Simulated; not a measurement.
Molecular dynamics of Si3H7O3F (part 3 of 3)

Si3H7O3F; RKS r2SCAN-D4/STO-3G. One setting was made poor on purpose. It belongs to a series of runs on one base structure; here: dynamics from the start.

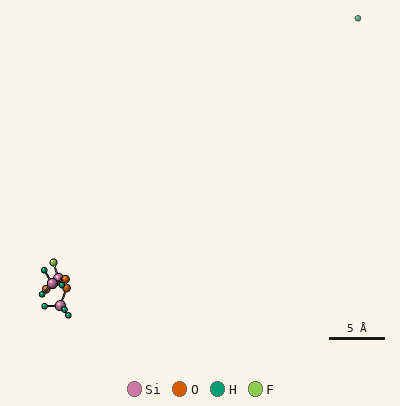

Figure 1. The geometry at step 34 of the log (ball-and-stick view, seen at a tilt).

Trajectory as extended XYZ, continued
```
14
Properties=species:S:1:pos:R:3:forces:R:3 step=27 time_fs=81.0 energy=-32194.91232 temperature=3001.9
Si   -0.0348   -0.1976   -0.1208    1.2424  -1.1921   0.2317
O    -0.5190   -1.1329    1.2789   -1.9674  -1.8374  -1.9783
H     7.6015   35.1449   15.3374    0.0000   0.0000   0.0000
O     1.6228    0.2434   -0.1388   -0.2887  -1.7399  -0.1530
Si    2.4045   -1.2905   -0.6924   -0.0353   1.7555  -0.8337
H     2.1042   -1.7395   -2.0385    0.0411   0.2614  -0.1485
H     3.7122   -0.6866   -0.8122    0.3889  -0.4352   0.2510
H     2.4379   -2.5077    0.0722   -0.1146   0.0456   0.6664
F    -0.9210    0.9651   -0.7518   -0.9111   1.1768  -0.0236
O    -0.0894   -1.6249   -1.0379   -1.1482  -0.6417   1.3273
Si   -1.6977   -2.7068    0.4773    3.2980   2.8453   2.6514
H    -1.6015   -3.3905    1.7985   -0.3567   0.4222  -0.8019
H    -3.0209   -2.1355    0.3302    0.0689  -0.0566  -0.4099
H    -1.2580   -3.7123   -0.4212   -0.2173  -0.6037  -0.7790
14
Properties=species:S:1:pos:R:3:forces:R:3 step=28 time_fs=84.0 energy=-32195.01980 temperature=2203.1
Si   -0.0413   -0.2057   -0.1358    0.9290  -1.4930   0.7325
O    -0.5412   -1.1285    1.2956   -1.7341  -1.6754  -2.4436
H     7.8154   35.9124   15.6308    0.0000   0.0000   0.0000
O     1.6053    0.2374   -0.1226    0.2497  -1.8264  -0.4061
Si    2.4128   -1.2873   -0.6958   -0.0967   0.5605  -0.0967
H     2.1645   -1.7420   -2.0536   -0.1448   0.3287  -0.0682
H     3.7471   -0.7409   -0.8058    0.2515  -0.2423   0.3995
H     2.4000   -2.5549    0.0911   -0.0744   1.1192  -0.0216
F    -0.9163    0.9794   -0.7358   -0.9298   1.1655  -0.0764
O    -0.0929   -1.6431   -1.0370   -1.2054  -0.6331   1.3525
Si   -1.7013   -2.7074    0.4752    2.6954   2.3926   1.2166
H    -1.6924   -3.3549    1.7929   -0.1211   0.1104  -0.4131
H    -3.0393   -2.1276    0.2933    0.5586  -0.1558  -0.3356
H    -1.3222   -3.7781   -0.4572   -0.3779   0.3489   0.1603
14
Properties=species:S:1:pos:R:3:forces:R:3 step=30 time_fs=90.0 energy=-32195.47378 temperature=1640.7
Si   -0.0560   -0.2374   -0.1377    0.6217  -0.7264   0.5782
O    -0.6073   -1.1471    1.2934   -1.1608  -1.4606  -2.3933
H     8.1259   37.1473   16.0698    0.0000   0.0000   0.0000
O     1.6003    0.2058   -0.1062    0.2963  -1.4159  -0.5654
Si    2.4237   -1.2813   -0.7109    0.5869   2.4404  -0.4861
H     2.1587   -1.6655   -2.0671   -0.2870  -0.0164  -0.4006
H     3.8520   -0.9488   -0.7763   -0.4889   0.1163   0.4202
H     2.2619   -2.3705    0.1415   -0.1834  -1.2482   1.0025
F    -0.9087    1.0068   -0.7163   -0.3726   0.3936   0.2354
O    -0.1264   -1.6821   -1.0152   -1.4175  -0.8038   1.2730
Si   -1.6903   -2.6948    0.4868    2.2918   2.7917   1.4155
H    -1.8965   -3.2755    1.8112    0.3127  -0.1190  -0.2789
H    -2.9520   -2.1183    0.2020   -0.6173   0.6519  -0.4577
H    -1.5202   -3.7688   -0.4321    0.4182  -0.6037  -0.3429
14
Properties=species:S:1:pos:R:3:forces:R:3 step=31 time_fs=93.0 energy=-32195.75217 temperature=1574.1
Si   -0.0565   -0.2532   -0.1283    0.3435  -0.2582   0.0868
O    -0.6408   -1.1783    1.2693   -0.8372  -1.2221  -1.9118
H     8.2288   37.6698   16.2567    0.0000   0.0000   0.0000
O     1.6045    0.1800   -0.1032    0.0691  -0.7890  -0.4908
Si    2.4287   -1.2700   -0.7238   -0.4262   0.4974   0.5954
H     2.1067   -1.6130   -2.1006   -0.0129  -0.0038   0.1114
H     3.8571   -1.0383   -0.7215   -0.0276   0.3197   0.2168
H     2.1402   -2.3328    0.2290    0.2221  -0.1857  -0.3363
F    -0.9068    1.0196   -0.7060    0.0271  -0.1574   0.4939
O    -0.1602   -1.7043   -0.9932   -1.4099  -0.6814   1.1527
Si   -1.6785   -2.6843    0.4983    0.5279   3.9838   1.5460
H    -1.9492   -3.2758    1.8188    0.3341   0.0937  -0.4813
H    -2.9502   -2.0829    0.0903    0.4426   0.1632   0.1290
H    -1.5519   -3.7224   -0.4004    0.7473  -1.7601  -1.1117
14
Properties=species:S:1:pos:R:3:forces:R:3 step=32 time_fs=96.0 energy=-32195.98542 temperature=1339.8
Si   -0.0528   -0.2664   -0.1210    0.0000   0.0112  -0.5109
O    -0.6754   -1.2104    1.2242   -0.4276  -0.7594  -0.9924
H     8.3052   38.1177   16.4376    0.0000   0.0000   0.0000
O     1.6036    0.1526   -0.1049   -0.1006  -0.0824  -0.2812
Si    2.4306   -1.2586   -0.7324   -1.3904  -0.6568   0.8484
H     2.0514   -1.5577   -2.1281    0.3512   0.0324   0.5560
H     3.8446   -1.1037   -0.6345    0.5313   0.4524  -0.0184
H     2.0427   -2.3054    0.2480    0.5252   0.0649  -0.8868
F    -0.9009    1.0322   -0.6895    0.3086  -0.5725   0.6824
O    -0.1999   -1.7315   -0.9648   -1.2746  -0.3906   0.9322
Si   -1.6662   -2.6631    0.5132    0.1825   1.4620  -2.1989
H    -1.9630   -3.2744    1.7853    0.1230  -0.0388   0.2469
H    -2.9172   -2.0400   -0.0036    0.7725  -0.1609   0.5579
H    -1.5246   -3.8019   -0.4636    0.3988   0.6384   1.0649
14
Properties=species:S:1:pos:R:3:forces:R:3 step=34 time_fs=102.0 energy=-32196.18791 temperature=923.6
Si   -0.0473   -0.2932   -0.1208   -0.4812  -0.0459  -1.0068
O    -0.7397   -1.2554    1.1232    1.1182   1.3028   1.4338
H     8.4088   38.8179   16.6913    0.0000   0.0000   0.0000
O     1.5915    0.1023   -0.1043   -0.4617   0.8444   0.2174
Si    2.4158   -1.2484   -0.7361    0.4305  -0.5878   0.5251
H     2.0219   -1.4846   -2.1040    0.2852  -0.1183  -0.2628
H     3.8477   -1.1223   -0.5500   -0.0764   0.4202  -0.2680
H     2.0117   -2.3083    0.1327    0.1445  -0.8957   0.0020
F    -0.8737    1.0364   -0.6330    0.2853  -0.6053   0.6127
O    -0.2960   -1.7942   -0.8950   -0.6626   0.1007   0.1649
Si   -1.6450   -2.6082    0.5151    0.0598  -0.3259  -0.9126
H    -1.8996   -3.2910    1.7737   -0.0429   0.6002   0.3332
H    -2.7879   -1.9512    0.0052   -1.1092   0.2320  -0.0914
H    -1.5264   -3.7664   -0.2839    0.5107  -0.9215  -0.7475
14
Properties=species:S:1:pos:R:3:forces:R:3 step=35 time_fs=105.0 energy=-32196.21365 temperature=671.3
Si   -0.0479   -0.3035   -0.1286   -0.4121  -0.1003  -0.9341
O    -0.7555   -1.2617    1.0897    1.7494   2.3539   2.3217
H     8.4656   39.0893   16.8032    0.0000   0.0000   0.0000
O     1.5908    0.0857   -0.1018   -0.7845   0.8706   0.4308
Si    2.4126   -1.2472   -0.7266    1.3714  -1.5074  -0.6554
H     2.0334   -1.4839   -2.1454    0.4422   0.1339   0.7471
H     3.8754   -1.0689   -0.5658   -0.8763   0.2419  -0.2297
H     2.0531   -2.4013    0.0780    0.1929  -0.1794  -0.1671
F    -0.8573    1.0371   -0.6005    0.1262  -0.3910   0.4499
O    -0.3409   -1.8146   -0.8730   -0.2683   0.2654  -0.3449
Si   -1.6386   -2.5819    0.5079   -1.6249  -1.5614  -1.5663
H    -1.8550   -3.2519    1.7915   -0.1168   0.6890   0.1710
H    -2.8322   -1.8905    0.0152   -0.0575  -0.5362   0.2517
H    -1.5029   -3.7956   -0.2538    0.2581  -0.2791  -0.4746
14
Properties=species:S:1:pos:R:3:forces:R:3 step=36 time_fs=108.0 energy=-32196.25780 temperature=587.9
Si   -0.0568   -0.3098   -0.1386    0.1621  -0.2297  -0.8907
O    -0.7572   -1.2557    1.0707    1.8612   2.8564   2.8049
H     8.5211   39.3322   16.9114    0.0000   0.0000   0.0000
O     1.5883    0.0817   -0.1065   -1.0332   0.5096   0.4375
Si    2.4174   -1.2537   -0.7164    0.8656  -2.3129  -0.3083
H     2.0743   -1.5066   -2.1237    0.2255   0.1986   0.3887
H     3.8435   -1.0100   -0.5855   -0.2011   0.1960  -0.0354
H     2.0987   -2.5066    0.0353    0.3104   0.8692  -0.4212
F    -0.8398    1.0371   -0.5750   -0.1958   0.0467   0.2181
O    -0.3803   -1.8323   -0.8561    0.0173   0.4576  -0.7678
Si   -1.6366   -2.5627    0.4987   -1.7457  -3.1834  -1.7170
H    -1.7990   -3.1706    1.8317   -0.1992   0.4309  -0.2125
H    -2.8642   -1.9100    0.0446   -0.0069  -0.4324   0.1670
H    -1.4774   -3.8237   -0.2811   -0.0601   0.5934   0.3367
14
Properties=species:S:1:pos:R:3:forces:R:3 step=37 time_fs=111.0 energy=-32196.27297 temperature=537.1
Si   -0.0659   -0.3139   -0.1496    0.7076  -0.4430  -0.8006
O    -0.7463   -1.2457    1.0640    1.6359   2.8224   2.8622
H     8.5594   39.5654   16.9897    0.0000  -0.0001   0.0000
O     1.5785    0.0938   -0.1120   -0.7953  -0.3286   0.1538
Si    2.4273   -1.2676   -0.7115   -0.1432  -0.9183   0.7735
H     2.1240   -1.5185   -2.0596   -0.2798  -0.0541  -1.2693
H     3.7877   -0.9426   -0.6199    1.1974   0.3037   0.1963
H     2.1546   -2.5249   -0.0172    0.1298   0.3725   0.1333
F    -0.8253    1.0352   -0.5514   -0.6020   0.5953  -0.0411
O    -0.4177   -1.8476   -0.8424    0.2286   0.6304  -1.0975
Si   -1.6376   -2.5541    0.4846   -1.1234  -3.1612  -0.8067
H    -1.7496   -3.0613    1.8624   -0.3093  -0.1121  -0.3401
H    -2.8887   -1.9590    0.1060   -0.4322  -0.0318  -0.1789
H    -1.4633   -3.8136   -0.2781   -0.2140   0.3249   0.4152
14
Properties=species:S:1:pos:R:3:forces:R:3 step=39 time_fs=117.0 energy=-32196.33948 temperature=578.1
Si   -0.0756   -0.3233   -0.1674    0.6834   0.0295  -0.4148
O    -0.7203   -1.2069    1.1051    0.8080   1.8504   1.4276
H     8.5738   39.9600   17.1272    0.0000   0.0000   0.0000
O     1.5646    0.1338   -0.1190   -0.3028  -1.7909  -0.4547
Si    2.4586   -1.2756   -0.7035    0.9087   0.8600  -0.5589
H     2.1565   -1.5324   -2.1434    0.1332   0.1364   0.9805
H     3.8450   -0.7833   -0.5923   -0.5715  -0.4649  -0.0755
H     2.2991   -2.5170    0.0600   -0.0922   0.4165  -0.0913
F    -0.8095    1.0646   -0.5015   -0.6729   0.4326  -0.1995
O    -0.4870   -1.8720   -0.8369    0.3649   0.9909  -0.9587
Si   -1.6610   -2.5479    0.4539   -0.9544  -1.3272   1.2627
H    -1.7213   -2.9271    1.8636   -0.3350  -0.7956  -0.1139
H    -3.0155   -2.0992    0.2164    0.0931   0.3657  -0.5055
H    -1.5000   -3.8091   -0.1993   -0.0624  -0.7033  -0.2980
14
Properties=species:S:1:pos:R:3:forces:R:3 step=40 time_fs=120.0 energy=-32196.32607 temperature=436.2
Si   -0.0741   -0.3289   -0.1768    0.1927   0.6716  -0.1371
O    -0.7066   -1.1758    1.1389    0.3363   1.1430   0.6976
H     8.5835   40.1073   17.1750    0.0000   0.0000   0.0000
O     1.5542    0.1529   -0.1245   -0.0162  -2.2038  -0.5678
Si    2.4777   -1.2701   -0.6958   -0.0628   0.9492   1.0002
H     2.1643   -1.4869   -2.0913   -0.0036  -0.2507  -0.0415
H     3.7939   -0.7302   -0.5568    0.5902  -0.1394  -0.1536
H     2.3970   -2.5090    0.1250   -0.2509   0.7546  -0.5219
F    -0.8109    1.0875   -0.4768   -0.4285  -0.1397  -0.1522
O    -0.5091   -1.8773   -0.8388    0.3421   0.9936  -0.7569
Si   -1.6752   -2.5430    0.4406   -0.6202  -2.5831   2.0574
H    -1.7438   -2.9534    1.8943   -0.1384  -0.3447  -1.1284
H    -3.0490   -2.1397    0.2222    0.1810   0.5306  -0.5369
H    -1.5209   -3.8730   -0.2122   -0.1215   0.6187   0.2410
```

The run was set up as follows.

Input file
```yaml
crystal:
  periodic: [false, false, false]
  atoms:
    - { symbol: Si, position_ang: [-0.065702, -0.159793, -0.017236] }
    - { symbol: O, position_ang: [-0.396699, -0.026427, 1.648653] }
    - { symbol: H, position_ang: [-0.617009, 0.959226, 1.787276] }
    - { symbol: O, position_ang: [1.544704, 0.039228, -0.431796] }
    - { symbol: Si, position_ang: [2.398478, -1.360613, -0.886324] }
    - { symbol: H, position_ang: [1.953066, -1.901407, -2.158122] }
    - { symbol: H, position_ang: [3.775688, -0.937435, -1.024465] }
    - { symbol: H, position_ang: [2.335961, -2.414437, 0.111319] }
    - { symbol: F, position_ang: [-0.890667, 1.01358, -0.790312] }
    - { symbol: O, position_ang: [-0.492708, -1.712542, -0.487401] }
    - { symbol: Si, position_ang: [-1.547203, -2.589217, 0.520326] }
    - { symbol: H, position_ang: [-0.916421, -2.981226, 1.76791] }
    - { symbol: H, position_ang: [-2.764424, -1.857782, 0.824619] }
    - { symbol: H, position_ang: [-1.890465, -3.784156, -0.220248] }
basis:
  gaussian: { orbitals: STO-3G }
hamiltonian:
  xc: r2scan
  dispersion: d4
md:
  timestep: 3.0
  n_steps: 40
  ensemble: nvt_langevin
  temperature: 300.0
  initial_velocities: maxwell_boltzmann
  seed: 775088
  friction: 0.05
```

Run as:
```bash
dft run input.yaml --threads 1 --pin off --max-ram 2048MiB --backend cpu --events-out ev --progress --plain --runs-dir out
```

Key numbers

| quantity | value |
| --- | --- |
| outcome | finished |
| mean temperature over the second half | 4864 K |
| trajectory | 40 steps, 120 fs |
| ensemble | nvt_langevin |
| temperature in the input | 300.0 K |
| time step | 3.0 fs |
| potential energy (last step) | −32196.3261 eV |
| mean-field energy (last step) | −32196.2323 eV |
| largest force (length of the vector) (last step) | 3.360 eV/Å |
| hardware | 1 thread of Arm Neoverse V1, 24 GiB of memory available, shared host |
| wall time | 6.7 min |
| peak memory | 0.15 GiB |

Remarks

A deliberately poor setting: time step. So short a trajectory is not equilibrated. The logged temperature at the start can lie below the typed one, since it is counted over all degrees of freedom. The mean temperature stays far from the 300 K of the thermostat over the second half: the run isn't equilibrated. The integration failed: the conserved energy drifts or the temperature runs away, so the later frames and the averages aren't results; the time step is too long for this system.
